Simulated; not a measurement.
**I(V) of Ag(100) / 3 layers LiH / Ag(100)**

How does Ag(100) / 3 layers LiH / Ag(100) conduct as the bias rises, and where does the voltage fall?

Program: an electronic-structure code. Level of theory: plane-wave DFT, PBE+D3(BJ), PAW files; relaxation of a short slab with its lowest layers held; PAW set soft_1, in the first sound run; inputs show where later runs differ. Results are calculated unless marked as measured.

**1. Set-up**

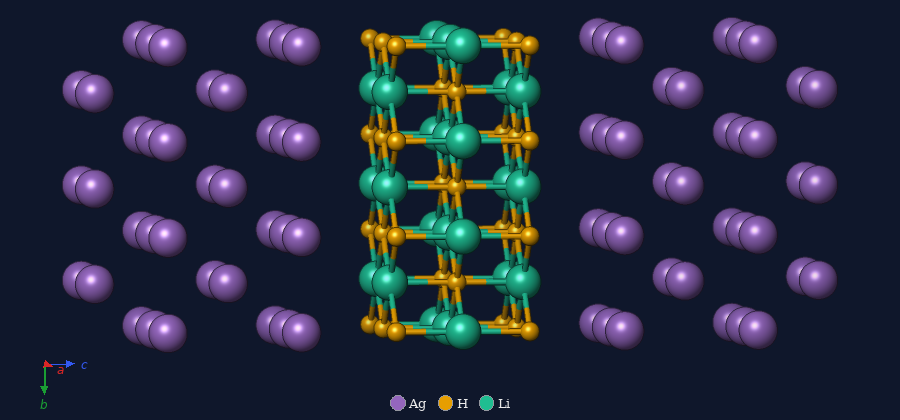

Start, viewed from the side, with the c axis across the page; silver purple, hydrogen orange, lithium teal. 2×3×1 cells are drawn. Some periodic images of atoms are drawn too.

The cell holds 14 atoms: 8 Ag, 3 H and 3 Li. Cell: a = 2.889 Å, b = 2.889 Å, c = 37.138 Å, α = 90.0°, β = 90.0°, γ = 90.0°. It derives from LiH and Ag. Vacuum lies along c.

**2. Relaxing the junction's middle**

The distances at the junction aren't known in advance. A short slab of four layers a side finds them cheaply; its lowest layers are held. D3(BJ) dispersion is added in case the barrier binds weakly; it also acts between the metal's atoms, where it tends to overbind.

input.yaml

```yaml
crystal:
  lattice:
    - [2.8893797293, 0.0, 0.0]
    - [0.0, 2.8893797293, 0.0]
    - [0.0, 0.0, 37.138402506]
  atoms:
    - { symbol: Ag, position: [0.5, 0.5, 0.1615578376] }
    - { symbol: Ag, position: [0.0, 0.0, 0.2165709739] }
    - { symbol: Ag, position: [0.5, 0.5, 0.2715841102] }
    - { symbol: Ag, position: [0.0, 0.0, 0.3265972466] }
    - { symbol: H, position: [0.0, 0.0, 0.4046835347] }
    - { symbol: Li, position: [0.5, 0.5, 0.4046835347] }
    - { symbol: H, position: [0.5, 0.5, 0.4596105406] }
    - { symbol: Li, position: [0.0, 0.0, 0.4596105406] }
    - { symbol: H, position: [0.0, 0.0, 0.5145375465] }
    - { symbol: Li, position: [0.5, 0.5, 0.5145375465] }
    - { symbol: Ag, position: [0.0, 0.0, 0.5926238347] }
    - { symbol: Ag, position: [0.5, 0.5, 0.647636971] }
    - { symbol: Ag, position: [0.0, 0.0, 0.7026501073] }
    - { symbol: Ag, position: [0.5, 0.5, 0.7576632436] }
kpoints:
  mp_grid: { grid: [9, 9, 1] }
hamiltonian:
  xc: pbe
  dispersion: d3bj
  pseudopotentials: { kind: paw, paw: { folder: soft_1 } }
scf:
  occupations: { method: fermi_dirac, width: 0.1 }
relax:
  f_tol: 0.03
  max_steps: 80
  constraints: [{ sites: [0, 1] }]
output:
  write_potential: true
  write_density: true
  volumetric_format: npy
```

Run with:

```sh
$ dft run input.yaml --threads 4 --pin off --max-ram 15360MiB --backend cpu --events-out ev --progress --plain --runs-dir out
```

Numbers of over 12 decimals in the logs are rounded to 6 here.

The program printed:

```text
Warning: crystal.symmetry: narrowed to the stabiliser of the relax constraints — unitary ops 16 → 8; lowered at sites 0, 1, 12, 13 (the operations that carried what is held of a site onto what its image site leaves free; the constrained walk keeps no symmetry that its constraints do not admit)
Engine: dft, aarch64-unknown-linux-gnu
Pseudopotentials: kind: paw
Pseudopotential: Ag, paw, valence charge 19, recommended cutoff 420 eV (normal), soft_1/Ag.paw
Pseudopotential: H, paw, valence charge 1, recommended cutoff 420 eV (normal), soft_1/H.paw
Pseudopotential: Li, paw, valence charge 3, recommended cutoff 420 eV (normal), soft_1/Li.paw
Functional definition: PBE
  parameter kappa = 0.804
  parameter beta = 0.066725
  exchange = pbe_x(kappa = kappa, mu = beta*pi^2/3)
  correlation = pbe_c(beta = beta)
Crystal: 14 atoms, lattice volume = 310.051 Å³
Basis set: ecut = 420 eV, 6033 PW (Γ), exchange–correlation on 40×40×500 points (8 copies of the dense FFT grid, shifted against one another)
Bands: 99, of which v1, the nominal top of the filled ones, is band 82 counted from 1 (81 counted from 0)
Symmetry: 8 space group operations
k-points: 15 of 81
Non-local potential: Ag, projectors of the file, l = 0: 3, l = 1: 2, l = 2: 2, l = 3: 1
Non-local potential: H, projectors of the file, l = 0: 2, l = 1: 1
Non-local potential: Li, projectors of the file, l = 0: 3, l = 1: 2, l = 2: 1
PAW form: soft (Blöchl's): semilocal exchange-correlation on the pseudo side does not see the compensation charge
PAW one-centre angular grid: Ag, 590 points (default); XC on 64 Gauss nodes
PAW one-centre angular grid: H, 110 points (default); XC on 64 Gauss nodes
PAW one-centre angular grid: Li, 110 points (default); XC on 96 Gauss nodes
Initial density: superposition of atomic densities (neutral atoms: chi_scale 0, normalization atom)
Initial wavefunctions: pseudopotential atomic-orbital guess
Functional: x = pbe(κ = 0.804, μ = 0.219515), c = pbe(β = 0.066725)
SCF iter   1: F=—  HF=-61397.168816 eV  |F-HF|=—  |Δ(HF+E_count)|=         —  Δρ=5.83e-2  dr2=8.61e1  ethr=3.10e-3  ⟨swp⟩=8.3  Hψ=6371  notcnv=0  defer=33
preconditioner: auto → LDOS  [metal: Δε(μ)=0.029 eV  Ē_g=7.396 eV  σ=0.100 eV  W_gap=0.07  n_scr=80 (ndim 8)  ℏωp=20.4 eV  f_vac=0.324  D(μ)=4.53/eV (n_scr^D=18)  β→1.0]
SCF iter   2: F=—  HF=-61395.355824 eV  |F-HF|=—  |Δ(HF+E_count)|=    1.81e0  Δρ=5.60e-2  dr2=1.76e1  ethr=3.10e-3  ⟨swp⟩=2.9  Hψ=3234  notcnv=0  defer=77
SCF iter   3: F=—  HF=-61392.650280 eV  |F-HF|=—  |Δ(HF+E_count)|=    2.71e0  Δρ=1.78e-2  dr2=4.40e0  ethr=3.10e-3  ⟨swp⟩=2.1  Hψ=3107  notcnv=0  defer=89
SCF iter   4: F=—  HF=-61392.179840 eV  |F-HF|=—  |Δ(HF+E_count)|=   4.70e-1  Δρ=4.20e-3  dr2=1.44e0  ethr=2.68e-3  ⟨swp⟩=2.1  Hψ=1850  notcnv=0  defer=85
SCF iter   5: F=—  HF=-61391.989489 eV  |F-HF|=—  |Δ(HF+E_count)|=   1.90e-1  Δρ=2.98e-3  dr2=8.74e-2  ethr=8.77e-4  ⟨swp⟩=2.7  Hψ=1833  notcnv=0  defer=98
SCF iter   6: F=—  HF=-61391.985633 eV  |F-HF|=—  |Δ(HF+E_count)|=   3.86e-3  Δρ=2.37e-3  dr2=3.40e-2  ethr=5.33e-5  ⟨swp⟩=2.0  Hψ=2542  notcnv=0  defer=102
SCF iter   7: F=—  HF=-61391.980535 eV  |F-HF|=—  |Δ(HF+E_count)|=   5.10e-3  Δρ=6.05e-4  dr2=3.62e-3  ethr=2.07e-5  ⟨swp⟩=2.1  Hψ=2145  notcnv=0  defer=102
SCF iter   8: F=—  HF=-61391.980131 eV  |F-HF|=—  |Δ(HF+E_count)|=   4.04e-4  Δρ=2.44e-4  dr2=2.01e-4  ethr=2.21e-6  ⟨swp⟩=2.1  Hψ=2030  notcnv=0  defer=102
SCF iter   9: F=—  HF=-61391.980131 eV  |F-HF|=—  |Δ(HF+E_count)|=   7.13e-8  Δρ=6.80e-5  dr2=3.02e-5  ethr=1.23e-7  ⟨swp⟩=2.0  Hψ=2257  notcnv=0  defer=102
SCF iter  10: F=-61391.980137 eV  HF=-61391.980137 eV  |F-HF|=6.13e-7  |Δ(HF+E_count)|=   6.29e-6  Δρ=2.65e-5  dr2=3.29e-6  ethr=1.37e-8  ⟨swp⟩=11.1  Hψ=12996  notcnv=0
SCF 1 converged in 10 iterations: F = -61391.980137 eV  dr2 = 3.29e-6
  greatest PAW one-centre occupation: 1.001 electrons in one spin orbital (limit 2), on the Ag atom at site 2 (counted from 0), in its partial waves of l = 0
relax step   1: F+E_penalty+E_count = -61391.98013688 eV  Δ(F+E_penalty+E_count) = +0.000e0 eV  max|allowed force component| = 3.416e-1 eV/Å  Δτ_max = 0.0000 Å  (10 SCF iters, dr2 threshold 2.25e-5 eV, accepted)
Initial density: handed on by an earlier stage of this run
Initial wavefunctions: those handed on with the density
iter 1 solved again at ethr=6.90e-5 eV; its pass at ethr=3.10e-3 eV (dr2=1.13e-1 eV) is discarded
SCF iter   1: F=—  HF=-61392.126444 eV  |F-HF|=—  |Δ(HF+E_count)|=         —  Δρ=4.81e-3  dr2=1.21e-1  ethr=6.90e-5  ⟨swp⟩=1.2  Hψ=5241  notcnv=0  defer=98
preconditioner: auto → LDOS  [metal: Δε(μ)=0.078 eV  Ē_g=8.836 eV  σ=0.100 eV  W_gap=0.19  n_scr=80 (ndim 8)  ℏωp=20.4 eV  f_vac=0.324  D(μ)=2.14/eV (n_scr^D=12)  β→1.0]
SCF iter   2: F=—  HF=-61392.111195 eV  |F-HF|=—  |Δ(HF+E_count)|=   1.52e-2  Δρ=3.53e-3  dr2=6.59e-2  ethr=6.90e-5  ⟨swp⟩=2.1  Hψ=2641  notcnv=0  defer=98
SCF iter   3: F=—  HF=-61392.096102 eV  |F-HF|=—  |Δ(HF+E_count)|=   1.51e-2  Δρ=6.80e-4  dr2=1.85e-3  ethr=4.02e-5  ⟨swp⟩=2.0  Hψ=2381  notcnv=0  defer=100
SCF iter   4: F=—  HF=-61392.095755 eV  |F-HF|=—  |Δ(HF+E_count)|=   3.47e-4  Δρ=5.40e-4  dr2=9.10e-4  ethr=1.13e-6  ⟨swp⟩=2.7  Hψ=2715  notcnv=0  defer=100
SCF iter   5: F=—  HF=-61392.095543 eV  |F-HF|=—  |Δ(HF+E_count)|=   2.12e-4  Δρ=1.23e-4  dr2=9.98e-5  ethr=5.55e-7  ⟨swp⟩=2.0  Hψ=2028  notcnv=0  defer=100
SCF iter   6: F=—  HF=-61392.095534 eV  |F-HF|=—  |Δ(HF+E_count)|=   9.56e-6  Δρ=4.47e-5  dr2=1.13e-5  ethr=6.09e-8  ⟨swp⟩=2.1  Hψ=2122  notcnv=0  defer=100
SCF iter   7: F=-61392.095532 eV  HF=-61392.095533 eV  |F-HF|=6.94e-7  |Δ(HF+E_count)|=   9.18e-7  Δρ=1.11e-5  dr2=9.02e-7  ethr=4.45e-9  ⟨swp⟩=10.5  Hψ=11401  notcnv=0
SCF 2 converged in 7 iterations: F = -61392.095532 eV  dr2 = 9.02e-7
  Residual-converged pass: ⟨swp⟩=1.0  Hψ=1545  notcnv=0  max |occ|·‖R‖ = 7.1e-9 eV (tolerance 1.0e-8 eV)  dr2=9.02e-7  dr2_onsite=2.74e-8  max |Δocc| = 1.7e-11
  greatest PAW one-centre occupation: 1.001 electrons in one spin orbital (limit 2), on the Ag atom at site 12 (counted from 0), in its partial waves of l = 0
relax step   2: F+E_penalty+E_count = -61392.09553194 eV  Δ(F+E_penalty+E_count) = -1.154e-1 eV  max|allowed force component| = 1.650e-1 eV/Å  Δτ_max = 0.1946 Å  (7 SCF iters, dr2 threshold 7.29e-6 eV, accepted)
SCF iter   1: F=—  HF=-61392.252022 eV  |F-HF|=—  |Δ(HF+E_count)|=         —  Δρ=6.11e-3  dr2=2.31e-1  ethr=1.01e-3  ⟨swp⟩=6.3  Hψ=3858  notcnv=0  defer=94
preconditioner: auto → LDOS  [metal: Δε(μ)=0.035 eV  Ē_g=8.801 eV  σ=0.100 eV  W_gap=0.09  n_scr=80 (ndim 8)  ℏωp=20.4 eV  f_vac=0.328  D(μ)=2.17/eV (n_scr^D=12)  β→1.0]
[...]
SCF iter   6: F=—  HF=-61392.196180 eV  |F-HF|=—  |Δ(HF+E_count)|=   2.21e-6  Δρ=5.19e-5  dr2=1.23e-5  ethr=4.75e-8  ⟨swp⟩=2.0  Hψ=2054  notcnv=0  defer=101
SCF iter   7: F=-61392.196179 eV  HF=-61392.196179 eV  |F-HF|=9.12e-7  |Δ(HF+E_count)|=   4.23e-7  Δρ=1.13e-5  dr2=1.48e-6  ethr=1.04e-9  ⟨swp⟩=9.1  Hψ=11704  notcnv=0
SCF 3 converged in 7 iterations: F = -61392.196179 eV  dr2 = 1.48e-6
relax step   3: F+E_penalty+E_count = -61392.19617855 eV  Δ(F+E_penalty+E_count) = -1.006e-1 eV  max|allowed force component| = 1.374e-1 eV/Å  Δτ_max = 0.1950 Å  (7 SCF iters, dr2 threshold 1.70e-6 eV, accepted)
[... from here on, the SCF cycles and remarks between the steps are left out ...]
relax step   4: F+E_penalty+E_count = -61392.29069400 eV  Δ(F+E_penalty+E_count) = -9.452e-2 eV  max|allowed force component| = 1.491e-1 eV/Å  Δτ_max = 0.1951 Å  (7 SCF iters, dr2 threshold 4.40e-6 eV, accepted)
relax step   5: F+E_penalty+E_count = -61392.36892902 eV  Δ(F+E_penalty+E_count) = -7.824e-2 eV  max|allowed force component| = 1.436e-1 eV/Å  Δτ_max = 0.1951 Å  (7 SCF iters, dr2 threshold 1.54e-5 eV, accepted)
relax step   6: F+E_penalty+E_count = -61392.40411440 eV  Δ(F+E_penalty+E_count) = -3.519e-2 eV  max|allowed force component| = 2.386e-1 eV/Å  Δτ_max = 0.1955 Å  (7 SCF iters, dr2 threshold 1.91e-5 eV, accepted)
relax step   7: F+E_penalty+E_count = -61392.45965298 eV  Δ(F+E_penalty+E_count) = -5.554e-2 eV  max|allowed force component| = 2.253e-1 eV/Å  Δτ_max = 0.1933 Å  (6 SCF iters, dr2 threshold 5.28e-5 eV, accepted)
relax step   8: F+E_penalty+E_count = -61392.52237345 eV  Δ(F+E_penalty+E_count) = -6.272e-2 eV  max|allowed force component| = 1.651e-1 eV/Å  Δτ_max = 0.2000 Å  (7 SCF iters, dr2 threshold 4.53e-5 eV, accepted)
relax step   9: F+E_penalty+E_count = -61392.57809423 eV  Δ(F+E_penalty+E_count) = -5.572e-2 eV  max|allowed force component| = 6.843e-2 eV/Å  Δτ_max = 0.1976 Å  (7 SCF iters, dr2 threshold 1.47e-5 eV, accepted)
relax step  10: F+E_penalty+E_count = -61392.62960678 eV  Δ(F+E_penalty+E_count) = -5.151e-2 eV  max|allowed force component| = 5.715e-2 eV/Å  Δτ_max = 0.1967 Å  (9 SCF iters, accepted)
relax step  11: F+E_penalty+E_count = -61392.67066725 eV  Δ(F+E_penalty+E_count) = -4.106e-2 eV  max|allowed force component| = 1.130e-1 eV/Å  Δτ_max = 0.1943 Å  (9 SCF iters, accepted)
relax step  12: F+E_penalty+E_count = -61392.68664727 eV  Δ(F+E_penalty+E_count) = -1.598e-2 eV  max|allowed force component| = 2.076e-1 eV/Å  Δτ_max = 0.1942 Å  (7 SCF iters, dr2 threshold 8.91e-6 eV, accepted)
relax step  13: F+E_penalty+E_count = -61392.71544371 eV  Δ(F+E_penalty+E_count) = -2.880e-2 eV  max|allowed force component| = 8.884e-2 eV/Å  Δτ_max = 0.1941 Å  (7 SCF iters, dr2 threshold 4.31e-5 eV, accepted)
relax step  14: F+E_penalty+E_count = -61392.71755031 eV  Δ(F+E_penalty+E_count) = -2.107e-3 eV  max|allowed force component| = 1.563e-1 eV/Å  Δτ_max = 0.1940 Å  (8 SCF iters, dr2 threshold 1.45e-6 eV, accepted)
relax step  15: F+E_penalty+E_count = -61392.72196453 eV  Δ(F+E_penalty+E_count) = -4.414e-3 eV  max|allowed force component| = 1.611e-2 eV/Å  Δτ_max = 0.0352 Å  (6 SCF iters, dr2 threshold 4.47e-6 eV, accepted)
iter 1 solved again at ethr=9.33e-10 eV; its pass at ethr=3.10e-3 eV (dr2=1.53e-6 eV) is discarded
SCF iter   1: F=—  HF=-61392.721875 eV  |F-HF|=—  |Δ(HF+E_count)|=         —  Δρ=1.03e-5  dr2=1.53e-6  ethr=9.33e-10  ⟨swp⟩=1.0  Hψ=3540  notcnv=0  defer=98
preconditioner: auto → LDOS  [metal: Δε(μ)=0.087 eV  Ē_g=9.015 eV  σ=0.100 eV  W_gap=0.21  n_scr=80 (ndim 8)  ℏωp=20.4 eV  f_vac=0.381  D(μ)=3.41/eV (n_scr^D=16)  β→1.0]
SCF iter   2: F=—  HF=-61392.721966 eV  |F-HF|=—  |Δ(HF+E_count)|=   9.04e-5  Δρ=8.60e-6  dr2=2.40e-7  ethr=9.33e-10  ⟨swp⟩=2.1  Hψ=2397  notcnv=0  defer=98
SCF iter   3: F=-61392.721966 eV  HF=-61392.721966 eV  |F-HF|=5.65e-8  |Δ(HF+E_count)|=   3.22e-8  Δρ=2.99e-6  dr2=6.83e-8  ethr=6.10e-11  ⟨swp⟩=9.3  Hψ=9891  notcnv=0
SCF 16 converged in 3 iterations: F = -61392.721966 eV  dr2 = 6.83e-8
relax step  16: F+E_penalty+E_count = -61392.72196582 eV  Δ(F+E_penalty+E_count) = -1.284e-6 eV  max|allowed force component| = 1.613e-2 eV/Å  Δτ_max = 0.0000 Å  (3 SCF iters, accepted)
NSCF: frozen V_eff on 15 k-points
the band table was solved once a step of the walk had ended and its energy, with any forces and stress, was formed, with the checks that follow a solve (7628 applications of the Hamiltonian). They found nothing against the state; the energy, forces and stress were not computed again (output.eigenvalues in the input reference)
SCF converged after 3 iterations
Free energy (F): -61392.721966 eV
Harris-Foulkes:  -61392.721966 eV  (|F-HF|=5.65e-8)
Internal energy: -61392.617318 eV  (E = F + TS)
E sigma→0 (E₀):  -61392.669642 eV
Entropy (-TS):   -0.104647 eV (-7.475 meV/atom)
Fermi energy:    6.423698 eV
--- Per-component energies (eV) ---
  E_band       = -3779.137642
  E_kinetic    = 3833.481191
  E_local      = -253976.724214  (includes V_loc(G=0)·N_el)
  E_nonlocal   = 197.088059
  E_hartree    = 125952.646757
  E_xc         = -1326.515516
  E_vxc        = -1680.337495  (∫ρ·V_xc dr)
  E_paw        = -31718.352203  (= ΣΔE_a)
  E_vpaw       = -4057.948100  (= ΣTr[D̂ρ^β])
  E_aug_tail   = 0.001162  (compensation charges beyond the density's cutoff)
  E_ewald      = 95650.757774
  E_disp       = -5.000329  (pairwise vdW)
  E_smearing   = -0.104647  (= −TS)
  E_closure    = 0.000000  (closes the sum)
  Σ components = -61392.721966   (vs F -61392.721966, Δ=0.00e0)
--- Forces (eV/Å), atoms counted from 1 ---
  atom   1  Ag     0.00000000    -0.00000000     0.01115232
  atom   2  Ag    -0.00000000    -0.00000000    -0.01399927
  atom   3  Ag    -0.00000000    -0.00000000    -0.00500598
  atom   4  Ag     0.00000000     0.00000000     0.00364052
  atom   5  H      0.00000000     0.00000000     0.00316235
  atom   6  Li     0.00000000     0.00000000     0.00242168
  atom   7  H      0.00000000    -0.00000000     0.00043535
  atom   8  Li    -0.00000000     0.00000000    -0.01095799
  atom   9  H      0.00000000    -0.00000000     0.01613289
  atom  10  Li    -0.00000000     0.00000000    -0.00372551
  atom  11  Ag    -0.00000000    -0.00000000    -0.00034984
  atom  12  Ag    -0.00000000     0.00000000    -0.00159980
  atom  13  Ag    -0.00000000     0.00000000    -0.00409729
  atom  14  Ag     0.00000000     0.00000000     0.00282187
  max |Σ_I F_I| component: 3.13e-5 eV/Å
--- Band table (eV; the first three rows and the last of 15) ---
  k-point 0: bands = [... 78 lower, 3.3827, 3.3827, 3.3835, 3.3835, 4.0442, 4.5338, 6.3686, 6.9593, ... 13 higher]
  k-point 1: bands = [... 78 lower, 3.2819, 3.2822, 3.4198, 3.4206, 4.4641, 4.9203, 6.6957, 7.3189, ... 13 higher]
  k-point 2: bands = [... 78 lower, 3.3501, 3.4009, 3.4020, 3.6060, 5.2034, 5.5729, 7.5323, 8.0393, ... 13 higher]
  k-point 14: bands = [... 78 lower, 7.4761, 7.4808, 7.5664, 8.2719, 8.3985, 8.9968, 9.0224, 9.5125, ... 13 higher]
--- Relaxed structure (16 steps of the walk, 16 accepted, 0 SCFs on fresh bases) ---
  F+E_penalty+E_count = -61392.72196582 eV   max|allowed force component| = 1.613e-2 eV/Å
  atoms:
    - { symbol: Ag, position: [0.500000, 0.500000, 0.161558] }
    - { symbol: Ag, position: [0.0, 0.0, 0.216571] }
    - { symbol: Ag, position: [0.500000, 0.500000, 0.271996] }
    - { symbol: Ag, position: [3.354125938131225e-19, 0, 0.326732] }
    - { symbol: H, position: [-6.302690433588308e-17, 0, 0.379445] }
    - { symbol: Li, position: [0.500000, 0.500000, 0.378565] }
    - { symbol: H, position: [0.500000, 0.500000, 0.430992] }
    - { symbol: Li, position: [-7.130361677443909e-17, 0, 0.431058] }
    - { symbol: H, position: [-8.016196914484495e-17, 0.0, 0.482438] }
    - { symbol: Li, position: [0.500000, 0.500000, 0.483472] }
    - { symbol: Ag, position: [-1.4310896536881943e-16, 0.0, 0.535318] }
    - { symbol: Ag, position: [0.500000, 0.500000, 0.590128] }
    - { symbol: Ag, position: [-1.425008331446075e-16, 0, 0.645588] }
    - { symbol: Ag, position: [0.500000, 0.500000, 0.700482] }
```

Elapsed: 3.7 min, on 4 threads of Arm Neoverse V1, shared host; peak memory 1 GiB.

The steps of the relaxation:

```csv
step,energy less that of the first step (eV),largest force component (eV/Å)
1,0.0000,0.3416
2,-0.1154,0.1650
3,-0.2160,0.1374
4,-0.3106,0.1491
5,-0.3888,0.1436
6,-0.4240,0.2386
7,-0.4795,0.2253
8,-0.5422,0.1651
9,-0.5980,0.0684
10,-0.6495,0.0571
11,-0.6905,0.1130
12,-0.7065,0.2076
13,-0.7353,0.0888
14,-0.7374,0.1563
15,-0.7418,0.0161
16,-0.7418,0.0161
```

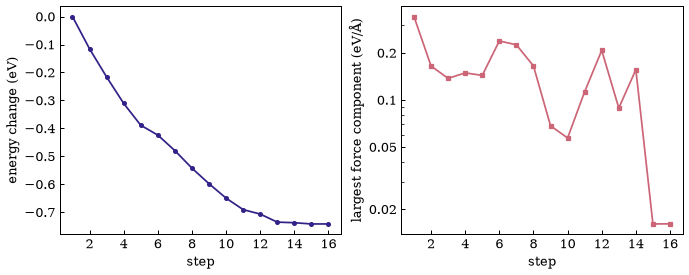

Energy and largest force along the relaxation.

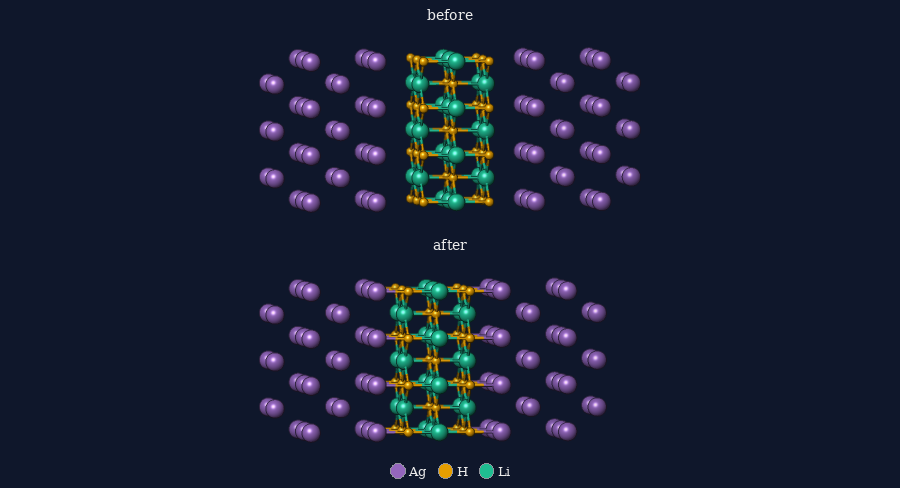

Before and after, at one scale.

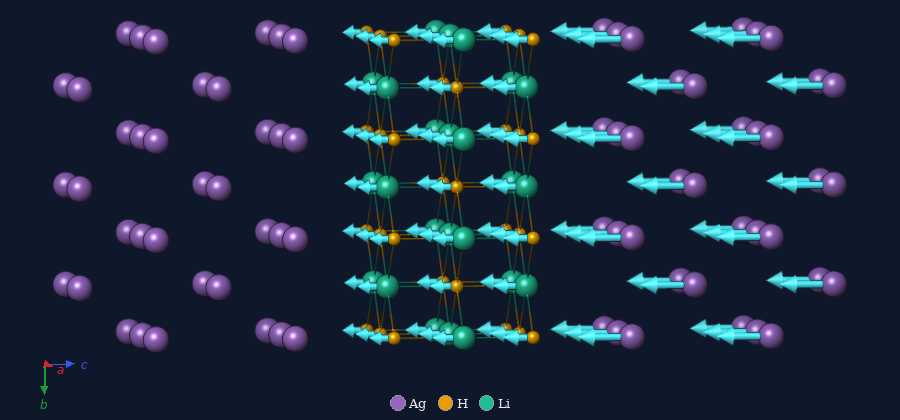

Displacements in the relaxation, scaled; the longest in the cell stands for 2.14 Å. 2×3×1 cells are drawn. Some periodic images of atoms are drawn too.

The atoms that moved most (Å):

```csv
atom,dx,dy,dz,length
Ag12,0.000,0.000,-2.136,2.136
Ag11,0.000,0.000,-2.128,2.128
Ag14,0.000,0.000,-2.124,2.124
Ag13,0.000,0.000,-2.119,2.119
H9,0.000,0.000,-1.192,1.192
Li10,0.000,0.000,-1.154,1.154
H7,0.000,0.000,-1.063,1.063
Li8,0.000,0.000,-1.060,1.060
```

This step gave:

```
free energy             : -61392.7220 eV
energy at zero smearing : -61392.6696 eV
Fermi energy            : 6.424 eV
```

One spacing between layers goes from 2.90 Å at the start to 1.93 Å. The largest force component on a free atom ends at 0.016 eV/Å, under the tolerance of 0.03, after 16 steps.

(Part 1 of 2 ends here.)

[Logs are printed without paths, hosts, clocks, repeated set-up lines and the standing remarks that a program may print on its own settings, such as how far it seeks lower states.]

[Hosts, paths, dates, database ids (printed as entryN), source tags and the programs' standing remarks are cut or masked in the printed files.]
